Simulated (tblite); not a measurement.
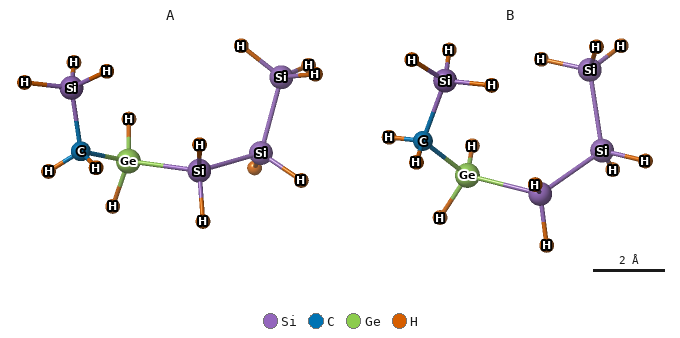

Two geometries of CH$_{14}$GeSi$_{4}$, drawn at one scale. One is the start of a relaxation, the other its converged end. Style: ball-and-stick. Shown at a tilt.

All numbers below come from tblite, GFN2-xTB geometry optimisation, gas phase. 

Which of the two is the end point?

Answer. Structure B is the relaxed one. After 268 geometry steps the energy has fallen by 52.5 kJ/mol. The largest move after the best rigid fit is that of an H atom, 1.85 Å. Largest moves by element: H 1.85 Å, Si 0.97 Å, Ge 0.41 Å, C 0.35 Å. Among the contacts that change: Si–Si 2.212 → 2.325 Å, Si–Si 2.230 → 2.318 Å, Ge–Si 2.290 → 2.346 Å, C–Si 1.846 → 1.893 Å. Bond angles that change, for instance: H–Ge–H 108.7° → 100.5°, C–Ge–Si 106.8° → 114.8°, Si–Si–H 107.8° → 114.2°. Among other motions, groups turn about Ge–Si by about 40°, C–Ge by about 30°, Si–Si by about 30°. Cost: 5.1 s on 1 thread of Arm Neoverse N1 (shared host).
